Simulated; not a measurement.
# Structure: 1T-CdI₂ monolayer

1T-CdI₂ monolayer; a = 4.244 Å in the plane. The picture shows the structure after relaxing cell and atoms with PBE with D3(BJ) dispersion.

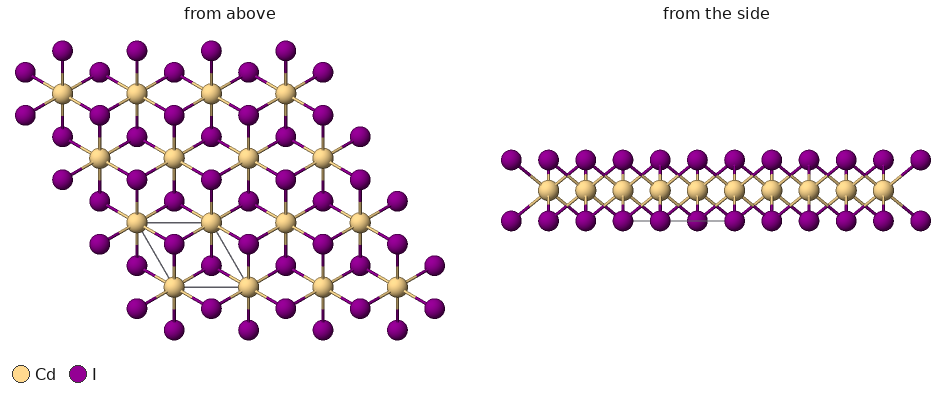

From bottom to top the planes hold I, Cd, I, and the layer measures 3.47 Å from the lowest to the highest nuclei. Around each Cd lie six I, at the corners of a regular octahedron, 3.00 Å away. Seen from above, the upper and lower neighbours of Cd show at different places, turned by about 60°, which tells the octahedron from a prism.

The run (cell relaxation, PBE-D3(BJ), CdI2, 3 atoms, k-mesh 12×12×1, cutoff 420 eV) took 33 s on 4 threads of Arm Neoverse V2, shared host.
